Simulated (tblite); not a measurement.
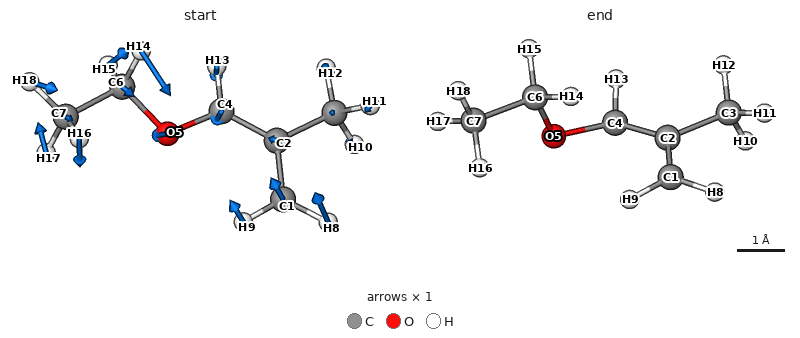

The structure of C6H11O (charge −1) before (left) and after (right) a relaxation, at one scale. The blue arrows give the displacements, at their true length.

Style: ball-and-stick. Shown at a tilt.

Computed with tblite 0.8.0, GFN2-xTB geometry optimisation, gas phase. 

Question: Describe what moved and what it gained.

Answer: The energy falls by 12.5 kcal/mol in 105 geometry steps. The atom that moves furthest after the best rigid fit is H14 (1.18 Å). Largest moves by element: H 1.18 Å, O 0.81 Å, C 0.77 Å. Some distances before and after: C4–O5 1.361 → 1.430 Å, C1–C2 1.430 → 1.368 Å, C2–C4 1.346 → 1.399 Å, C6–H15 1.088 → 1.112 Å. Among the angles between lasting bonds that change: C3–C2–C4 121.1° → 114.9°, C1–C2–C4 121.7° → 127.5°, C2–C4–H13 121.7° → 117.7°. Among other motions, groups turn about C2–C3 by about 40°. Cost: 3 s on 1 thread of Intel(R) Xeon(R) Processor @ 2.50GHz (shared host).
